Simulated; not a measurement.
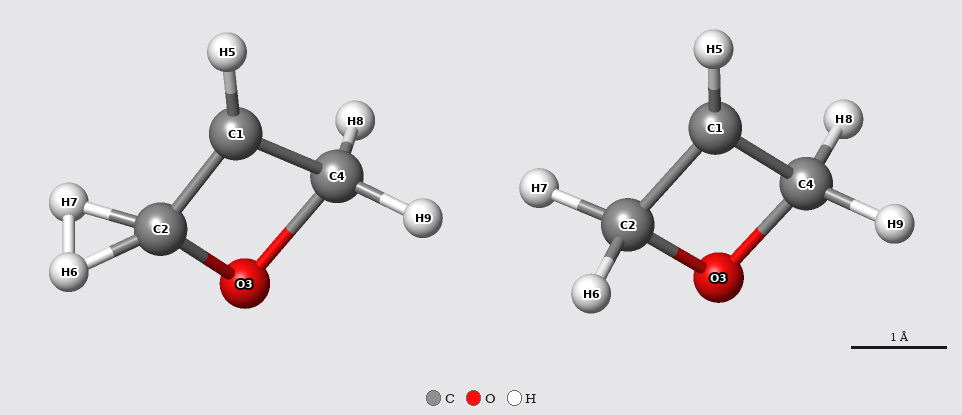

Two geometries of C3H5O (charge +1), drawn at one scale. One is the start of a relaxation, the other its converged end. A ball-and-stick model, seen from a free direction.

All numbers below come from RKS PBE-D4/def2-SVP. Set-up: force threshold 0.03 eV/Å; at most 250 steps.

Question: Which geometry has the lower energy?

Answer: The right one is the relaxed one. Over 8 geometry steps the energy falls by 2.273 eV. Largest force component: 5.9 eV/Å at the start, 0.03 eV/Å at the end. The largest move after the best rigid fit is that of H6, 0.65 Å. Largest moves by element: H 0.65 Å, C 0.24 Å, O 0.11 Å. Some distances before and after: H6–H7 0.884 → 1.776 Å, C1–C2 1.316 → 1.455 Å, O3–C4 1.539 → 1.426 Å, C2–H7 1.060 → 1.127 Å. Among the angles between lasting bonds that change: H6–C2–H7 48.8° → 104.0°, C1–C2–H6 145.3° → 116.2°, H8–C4–H9 112.9° → 104.0°. Cost: 11 s on 2 threads of Arm Neoverse V2, on a shared host.
